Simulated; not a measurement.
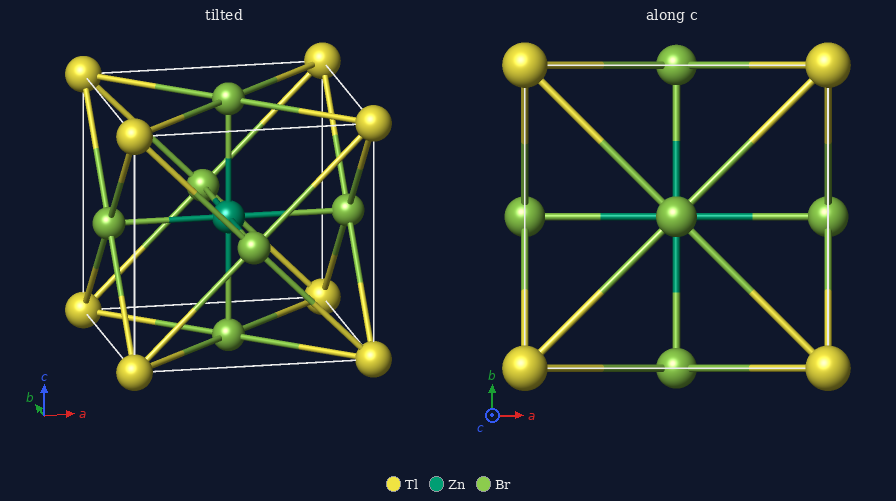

Structure drawing (ball-and-stick), viewed slightly off an axis and along the c axis. Atoms at the boundary of the conventional unit cell (the box) are drawn once for each face, edge or corner they touch.

TlZnBr$_{3}$, cubic perovskite, space group Pm-3m (No. 221), a = 5.226 Å, b = 5.226 Å, c = 5.226 Å, α = 90.00°, β = 90.00°, γ = 90.00°. Provenance: a structure type filled with these elements by a generator (whether the compound takes this form wasn't checked). The cell was then strained or its atoms displaced on purpose. It was the input of a calculation with the program.

This one geometry was computed with an electronic-structure code (DFT, plane waves, PAW) at three levels of theory: PBE, r2SCAN and HSE06. It was relaxed with r2SCAN and then strained.

> How does the band gap change with the level of theory?

PBE: a gap of 0.26 eV, indirect; r2SCAN: a gap of 0.84 eV, indirect; HSE06: a gap of 1.45 eV, indirect.

> Collect the results in a table.

| level | cutoff (eV) | k-mesh of the run's cell | gap (eV) | pressure (GPa) |
| --- | --- | --- | --- | --- |
| PBE | 420 | 6×6×6 | 0.26 | 0.8 |
| r2SCAN | 500 | 6×6×6 | 0.84 | -0.5 |
| HSE06 | 420 | 4×4×4 | 1.45 | 0.2 |

Gaps are taken on the k-mesh, the band path or extra points of each run.

Wall time of the runs with 5 atoms in the input: PBE single point, 3.1 s; r2SCAN single point, 7.1 s; HSE06 single point, 99 s. They ran on 2 threads of Arm Neoverse V2. The times give a sense of scale, and aren't a controlled comparison. The hosts were shared, so the times are rough. The program was a development build.
